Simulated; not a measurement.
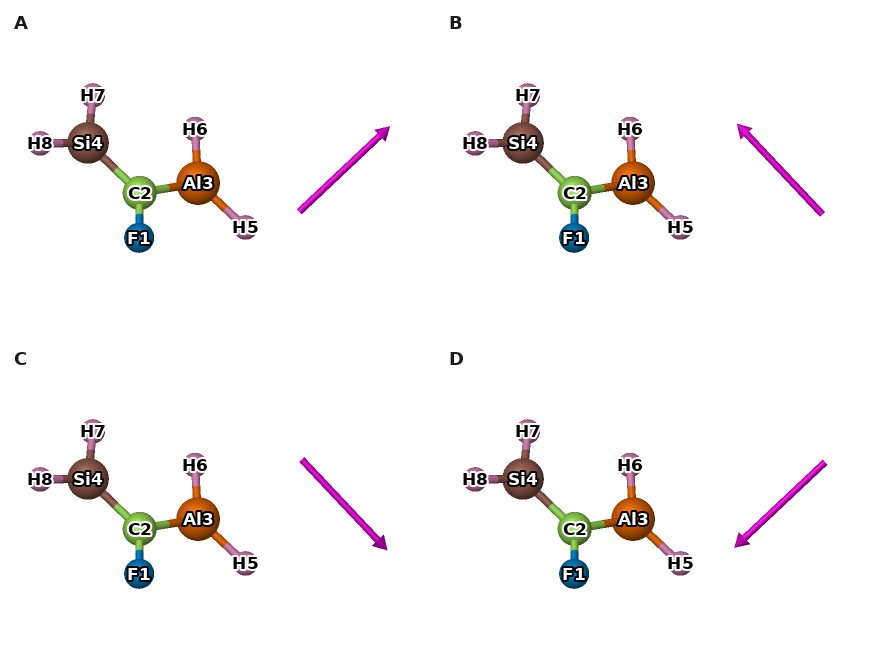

The same molecule four times, each with an arrow. Computed geometry: PBE-D4/def2-SVP optimisation. No frequency run is at hand to confirm it as a minimum. Level of theory: RKS PBE-D4/def2-SVP.

### Which arrow points along the dipole moment, from the negative to the positive end?

B. The dipole moment is 1.65 D; it points from the side of H5 to the side of H7, H8 (the outermost atoms at the two ends).

Timing: a run of the calculation behind this (8 atoms in its input) took 64 s (wall time) on 2 threads of Arm Neoverse V2. The host was shared, and the program was a development build.
